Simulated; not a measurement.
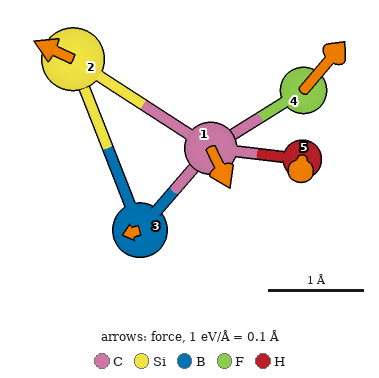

Starting geometry of CHBFSi (multiplicity 2) with the computed forces as orange arrows. The picture is a ball-and-stick view, seen at a tilt.



These are results of UKS PBE-D4/def2-SVP, not measurements. (force threshold 0.03 eV/Å; at most 250 steps)

Is this structure relaxed? If not, where do the atoms go?

It isn't relaxed: the largest force vector, on F4, is 9.18 eV/Å. The final displacements follow the starting forces only in part (cosine between the two patterns 0.37). The atom that moves furthest after the best rigid fit is Si2 (1.34 Å). By element the largest moves are Si 1.34 Å, B 1.21 Å, F 0.72 Å, C 0.64 Å, H 0.47 Å. Near-neighbour distances that change, for instance: Si2–F4 2.483 → 4.293 Å, C1–Si2 1.751 → 3.340 Å, Si2–B3 2.029 → 1.887 Å, C1–H5 1.085 → 1.109 Å. Bonds break: C1–Si2 (1.75 → 3.34 Å). Bond angles that change, for instance: C1–B3–Si2 57.5° → 174.5°, F4–C1–H5 68.8° → 111.8°, B3–C1–F4 108.0° → 124.8°. The energy falls by 105.8 kcal/mol in 13 geometry steps. The largest force component goes from 7.7 to 0.02 eV/Å. The run took 25 s on 2 threads of Arm Neoverse V2 (shared host).
